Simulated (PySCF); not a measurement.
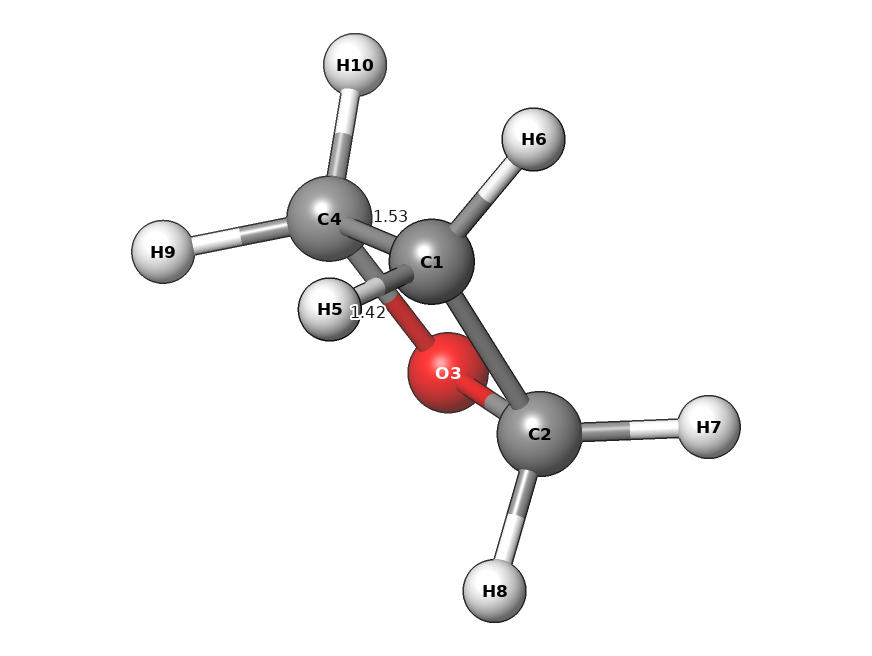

Bond lengths are marked in Å; every bond is drawn as one stick. The geometry was computed by an optimisation with PBE0-D3(BJ)/def2-SVP. No frequency run is at hand to confirm it as a minimum.

> Assign a bond order to each marked bond.

C1–C4 single; O3–C4 single.

> Write the SMILES.

C1COC1

The PBE0-D3(BJ)/def2-SVP geometry optimisation behind this (10 atoms in its input) needed 9.4 s of wall time on one thread (processor not recorded).
